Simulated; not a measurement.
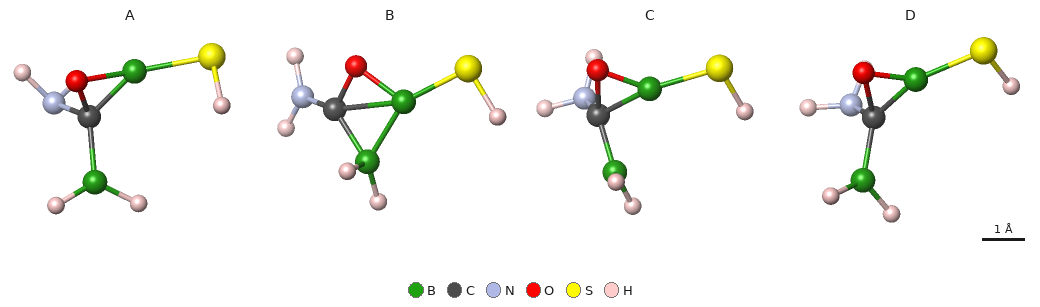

4 geometries from one relaxation of CH5B2NOS, in shuffled order. The picture is a ball-and-stick view, seen at a tilt.

The run prepares an end point of a later path (inversion) calculation, from a guessed geometry.

The calculation used RKS PBE0-D4/def2-SVP. Set-up: no spin polarisation; force threshold 0.015 eV/Å; at most 40 steps.

**Order the frames from highest to lowest energy.**

A, D, C, B. They are steps 0, 8, 20, 36, at +3.659 eV, +1.064 eV, +0.711 eV relative to the last. An H atom moves most after the best rigid fit: 1.63 Å. By element the largest moves are H 1.63 Å, S 0.87 Å, B 0.86 Å, O 0.81 Å, C 0.43 Å, N 0.32 Å. Near-neighbour distances that change, for instance: B–B 2.808 → 1.719 Å, B–C 1.573 → 1.912 Å, B–O 1.566 → 1.441 Å, C–N 1.440 → 1.317 Å. Among the angles between lasting bonds that change: B–C–B 122.2° → 58.1°, N–C–B 115.4° → 150.4°, O–B–S 152.1° → 117.7°. Groups turn about B–O by about 65°. The energy falls by 3.659 eV in 35 accepted moves (36 points after the start). Largest force component: 3.7 eV/Å at the start, 0.0046 eV/Å at the end. The line search rejected the trial step at point 29 of the run. Cost: 91 s on 2 threads of Intel(R) Xeon(R) Platinum 8488C (Sapphire Rapids), with other jobs on the host, peak memory 0.28 GiB.
